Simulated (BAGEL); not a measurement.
# HF/6-31G(d) (density fitting with qzvpp-jkfit, spherical functions) run of C2H8Si (SiEtH3)

Aim: the energy change on altering one bond length of C2H8Si (SiEtH3) at HF/6-31G* (density fitting with qzvpp-jkfit, spherical functions), from 2 runs. 

The calculation is run with BAGEL 1.2.2.

**1. Starting point**

C2H8Si has 11 atoms, charge 0, and is taken as a singlet. As SMILES, `[H][Si]([H])([H])CC`. The coordinates come from a GFN2-xTB relaxation.

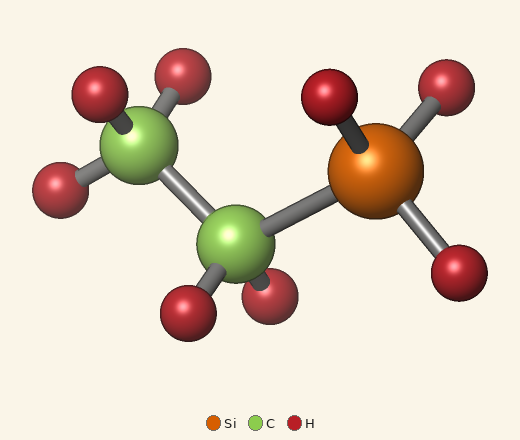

The structure, seen from a chosen angle (silicon orange, carbon green, hydrogen red).

**2. A single-point energy at HF/6-31G(d) (density fitting with qzvpp-jkfit, spherical functions)**

File calc.json:

```json
{ "bagel" : [

{
  "title" : "molecule",
  "basis" : "6-31gs.json",
  "df_basis" : "qzvpp-jkfit",
  "angstrom" : true,
  "geometry" : [
    { "atom" : "Si", "xyz" : [   -0.305440,   -0.417630,   -1.398980 ] },
    { "atom" : "C", "xyz" : [   -0.287510,   -0.416870,    0.502940 ] },
    { "atom" : "C", "xyz" : [    0.524350,    0.732830,    1.090360 ] },
    { "atom" : "H", "xyz" : [    0.119170,   -1.361270,    0.869600 ] },
    { "atom" : "H", "xyz" : [   -1.310740,   -0.357840,    0.879710 ] },
    { "atom" : "H", "xyz" : [    0.505600,    0.708020,    2.179840 ] },
    { "atom" : "H", "xyz" : [    1.562010,    0.673650,    0.768570 ] },
    { "atom" : "H", "xyz" : [    0.123950,    1.691430,    0.766640 ] },
    { "atom" : "H", "xyz" : [    1.069910,   -0.448540,   -1.903060 ] },
    { "atom" : "H", "xyz" : [   -0.970690,    0.795280,   -1.883150 ] },
    { "atom" : "H", "xyz" : [   -1.030600,   -1.599060,   -1.872470 ] }
  ]
},
{
  "title" : "hf"
},
{
  "title" : "print",
  "file" : "orbitals.molden",
  "orbitals" : true
}

]}
```

The basis set 6-31G* is read from a file made from the Basis Set Exchange's data (not shown).

The run is started by

```bash
$ BAGEL_NUM_THREADS=1 BAGEL calc.json > calc.out
```

Output:

```text
* using 1 threads per process

  ===============================================================
  ===============================================================

  *** Geometry ***

  { "atom" : "Si", "xyz" : [     -0.577198,     -0.789206,     -2.643689 ] },
  { "atom" : "C", "xyz" : [     -0.543315,     -0.787770,      0.950419 ] },
  { "atom" : "C", "xyz" : [      0.990878,      1.384848,      2.060482 ] },
  { "atom" : "H", "xyz" : [      0.225199,     -2.572427,      1.643306 ] },
  { "atom" : "H", "xyz" : [     -2.476940,     -0.676220,      1.662411 ] },
  { "atom" : "H", "xyz" : [      0.955446,      1.337964,      4.119301 ] },
  { "atom" : "H", "xyz" : [      2.951771,      1.273014,      1.452387 ] },
  { "atom" : "H", "xyz" : [      0.234232,      3.196339,      1.448740 ] },
  { "atom" : "H", "xyz" : [      2.021837,     -0.847618,     -3.596262 ] },
  { "atom" : "H", "xyz" : [     -1.834338,      1.502861,     -3.558638 ] },
  { "atom" : "H", "xyz" : [     -1.947552,     -3.021785,     -3.538455 ] },

  Number of auxiliary basis functions:      422

  Since a DF basis is specified, we compute 2- and 3-index integrals:
    o Being stored without compression. Storage requirement is 0.013 GB

  Number of basis functions:       62
  Number of electrons      :       34

    * METHOD: MOLECULE                             0.15

  *** RHF ***

  === Nuclear Repulsion ===
   112.6449176476

      * DIIS with orbital gradients will be used.

  === RHF iteration (6-31gs.json) ===
      0       -369.21287394          0.01616373           0.03
      1       -369.28837207          0.00599743           0.03
      2       -369.29957561          0.00183830           0.03
      3       -369.30070997          0.00014369           0.03
      4       -369.30072120          0.00004842           0.03
      5       -369.30072226          0.00000953           0.03
      6       -369.30072232          0.00000249           0.03
      7       -369.30072233          0.00000078           0.03
      8       -369.30072233          0.00000015           0.03
      9       -369.30072233          0.00000004           0.03
     10       -369.30072233          0.00000001           0.03
     11       -369.30072233          0.00000000           0.03
    * SCF iteration converged.

    * Permanent dipole moment:
           (    0.002313,     0.008375,    -0.217965) a.u.

    * METHOD: HF                                   0.48

    * METHOD: PRINT                                0.01

  ===============================================================
```

Wall time 0.81 s (1 thread of Arm Neoverse V2, shared host).

**3. The distorted shape**

File input.json:

```json
{ "bagel" : [

{
  "title" : "molecule",
  "basis" : "6-31gs.json",
  "df_basis" : "qzvpp-jkfit",
  "angstrom" : "true",
  "geometry" : [
    { "atom" : "Si", "xyz" : [      -0.549022,      -0.762574,      -1.575223 ] },
    { "atom" : "C", "xyz" : [      -0.531092,      -0.761814,       0.326697 ] },
    { "atom" : "C", "xyz" : [       0.524350,       0.732830,       1.090360 ] },
    { "atom" : "H", "xyz" : [      -0.124412,      -1.706214,       0.693357 ] },
    { "atom" : "H", "xyz" : [      -1.554322,      -0.702784,       0.703467 ] },
    { "atom" : "H", "xyz" : [       0.505600,       0.708020,       2.179840 ] },
    { "atom" : "H", "xyz" : [       1.562010,       0.673650,       0.768570 ] },
    { "atom" : "H", "xyz" : [       0.123950,       1.691430,       0.766640 ] },
    { "atom" : "H", "xyz" : [       0.826328,      -0.793484,      -2.079303 ] },
    { "atom" : "H", "xyz" : [      -1.214272,       0.450336,      -2.059393 ] },
    { "atom" : "H", "xyz" : [      -1.274182,      -1.944004,      -2.048713 ] }
  ]
},

{ "title" : "hf" },

{ "title" : "print", "file" : "orbitals.molden", "orbitals" : "true" }

]}
```

The basis set 6-31G* is read from a file made from the Basis Set Exchange's data (not shown).

The run is started by

```bash
$ BAGEL_NUM_THREADS=1 BAGEL input.json > input.out
```

Output:

```text
* using 1 threads per process

  ===============================================================
  ===============================================================

  *** Geometry ***

  { "atom" : "Si", "xyz" : [     -1.037501,     -1.441056,     -2.976740 ] },
  { "atom" : "C", "xyz" : [     -1.003618,     -1.439620,      0.617368 ] },
  { "atom" : "C", "xyz" : [      0.990878,      1.384848,      2.060482 ] },
  { "atom" : "H", "xyz" : [     -0.235105,     -3.224277,      1.310255 ] },
  { "atom" : "H", "xyz" : [     -2.937243,     -1.328069,      1.329360 ] },
  { "atom" : "H", "xyz" : [      0.955446,      1.337964,      4.119301 ] },
  { "atom" : "H", "xyz" : [      2.951771,      1.273014,      1.452387 ] },
  { "atom" : "H", "xyz" : [      0.234232,      3.196339,      1.448740 ] },
  { "atom" : "H", "xyz" : [      1.561534,     -1.499467,     -3.929313 ] },
  { "atom" : "H", "xyz" : [     -2.294642,      0.851012,     -3.891689 ] },
  { "atom" : "H", "xyz" : [     -2.407855,     -3.673635,     -3.871506 ] },

  Number of auxiliary basis functions:      422

  Since a DF basis is specified, we compute 2- and 3-index integrals:
    o Being stored without compression. Storage requirement is 0.013 GB

  Number of basis functions:       62
  Number of electrons      :       34

    * METHOD: MOLECULE                             0.16

  *** RHF ***

  === Nuclear Repulsion ===
   105.5870523703

      * DIIS with orbital gradients will be used.

  === RHF iteration (6-31gs.json) ===
      0       -369.16939395          0.01425919           0.03
      1       -369.23674272          0.00450031           0.03
      2       -369.24396819          0.00153150           0.03
      3       -369.24484185          0.00011891           0.03
      4       -369.24485034          0.00004548           0.03
      5       -369.24485117          0.00001095           0.03
      6       -369.24485125          0.00000341           0.03
      7       -369.24485126          0.00000090           0.03
      8       -369.24485126          0.00000019           0.03
      9       -369.24485126          0.00000005           0.03
     10       -369.24485126          0.00000001           0.03
     11       -369.24485126          0.00000001           0.03
    * SCF iteration converged.

    * Permanent dipole moment:
           (   -0.020286,    -0.023593,    -0.227038) a.u.

    * METHOD: HF                                   0.48

    * METHOD: PRINT                                0.01

  ===============================================================
```

Run time: 0.81 s. Hardware: 1 thread of Arm Neoverse V2, shared host.

**4. Results**

At HF/6-31G* (density fitting with qzvpp-jkfit, spherical functions):

```
                                                         quantity          value
                                        first shape: total energy  -369.30072 Eh
                                       first shape: dipole moment         0.55 D
                                         first shape: HOMO energy      -11.51 eV
                                         first shape: LUMO energy        4.33 eV
                                       first shape: HOMO–LUMO gap       15.84 eV
                                    distorted shape: total energy  -369.24485 Eh
                                   distorted shape: dipole moment         0.58 D
                                     distorted shape: HOMO energy      -10.89 eV
                                     distorted shape: LUMO energy        4.16 eV
                                   distorted shape: HOMO–LUMO gap       15.05 eV
energy change with the C2–C3 bond stretched from 1.525 to 1.983 Å       1.520 eV
```

With the C2–C3 bond stretched from 1.525 to 1.983 Å the energy rises by 1.52 eV (35 kcal/mol). The first shape isn't relaxed at this level, so the change isn't measured from a minimum.
